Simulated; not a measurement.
Structure (in its standard cell), coordinates from a relaxation with DFT PBEsol, scalar-relativistic, plane waves, PAW:

```cif
data_structure
_symmetry_space_group_name_H-M 'P 1'
_symmetry_Int_Tables_number 1
_cell_length_a 4.4668
_cell_length_b 7.6017
_cell_length_c 4.4899
_cell_angle_alpha 90.000
_cell_angle_beta 90.000
_cell_angle_gamma 90.000
_cell_volume 152.46
loop_
_atom_site_label
_atom_site_type_symbol
_atom_site_fract_x
_atom_site_fract_y
_atom_site_fract_z
_atom_site_occupancy
Ga1 Ga 0.50000 0.15604 0.58211 1
Ga2 Ga 0.50000 0.84396 0.41789 1
Ga3 Ga 0.50000 0.65604 0.91789 1
Ga4 Ga 0.50000 0.34396 0.08211 1
Ga5 Ga 0.00000 0.65604 0.58211 1
Ga6 Ga 0.00000 0.34396 0.41789 1
Ga7 Ga 0.00000 0.15604 0.91789 1
Ga8 Ga 0.00000 0.84396 0.08211 1
```

What does the kinematic electron diffraction pattern along [001] look like at 200 kV (B = 0.3 Å²)?

The spots form a rectangular net whose two shortest vectors correspond to d = 3.80 Å and 2.23 Å, 90.0° apart. They are 0 2 0 and 2 0 0. The pattern has symmetry 2mm. The lattice centring (C) removes all reflections that break h + k = 2n; a glide plane extinguishes reflections such as 1 -1 0, 1 1 0, 1 -3 0; reflections such as 0 8 0, 2 -8 0, 2 8 0 are allowed by the space group alone, but for these atoms absent or too weak to see.

Strongest reflections with d > 0.80 Å, one of each family (|F|² from tabulated Gaussian fits of the electron scattering factors, times a small damping for the curvature of the Ewald sphere):

```csv
hkl,d (Å),I (strongest = 100)
2 0 0,2.233,100
0 4 0,1.900,37
0 2 0,3.801,32
0 6 0,1.267,27
4 0 0,1.117,24
2 4 0,1.447,22
```

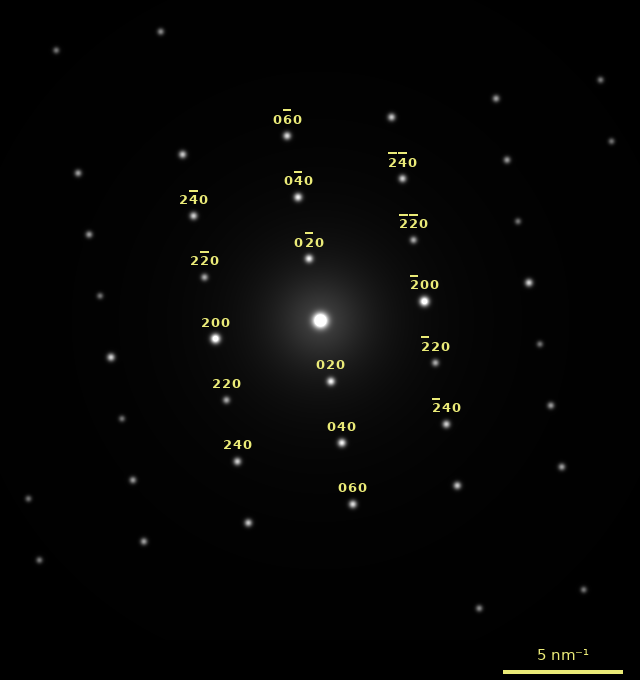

Calculated pattern, seen from the source side with [001] pointing towards the source.

Cost: the PBEsol cell relaxation behind this (4 atoms in its input) took 19 s of wall time on 4 threads (processor not recorded). The program was a development build.
